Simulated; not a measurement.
System: LiC₂, space group Cmmm (No. 65), 6 atoms in the cell.

```cif
data_structure
_symmetry_space_group_name_H-M 'Cmmm'
_symmetry_Int_Tables_number 65
_cell_length_a 7.8862
_cell_length_b 8.0633
_cell_length_c 2.6263
_cell_angle_alpha 90.000
_cell_angle_beta 90.000
_cell_angle_gamma 90.000
_cell_volume 167.00
loop_
_atom_site_label
_atom_site_type_symbol
_atom_site_symmetry_multiplicity
_atom_site_Wyckoff_symbol
_atom_site_fract_x
_atom_site_fract_y
_atom_site_fract_z
_atom_site_occupancy
Li1 Li 4 e 0.25000 0.25000 0.00000 1
C1 C 8 q 0.09233 0.08986 0.50000 1
```

Level of theory: DFT PBE, scalar-relativistic, plane waves, PAW, no spin polarisation, 8×8×14 k mesh, 420 eV cutoff.

What will the band structure and density of states look like? The path is Γ–Y–C0|Σ0–Γ–Z–A0|E0–T–Y|Γ–S–R–Z–T.

A metal: bands cross the Fermi level along this path. The last band that the electron count would fill rises to 0.08 eV above the Fermi level between Γ and Z, leaving holes there, and the next band dips to 0.33 eV below it at T, holding electrons: an overlap of 0.41 eV. At Z the nearest levels lie 1.39 eV below and 1.42 eV above the Fermi level. The density of states at the Fermi level isn't well fixed here: it changes fast, and within 0.3 eV it runs from 0.68 to 4.4 per eV and cell.

The structure is an invented one, so it need not be a known or stable phase.

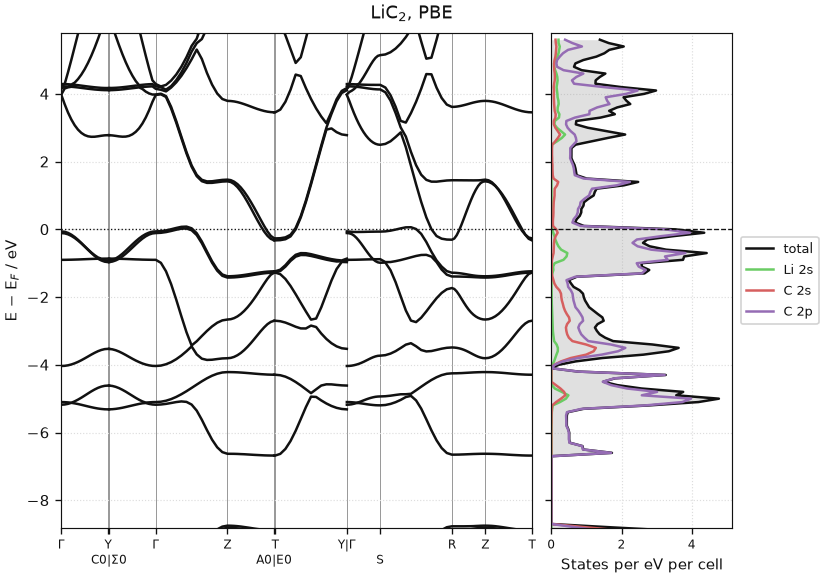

Band structure and density of states. Energies are counted from the Fermi level. The partial curves are projected on Löwdin-orthogonalised atomic shells.

The PBE single point behind this (6 atoms in its input) took 89 s of wall time on one thread of Arm Neoverse V1, with a peak memory of 0.61 GiB. Command: `dft run input.yaml --threads 1 --pin off --max-ram 2560MiB --backend cpu --events-out ev --progress --plain --runs-dir out`. The host was shared with other jobs. The program was a development build.
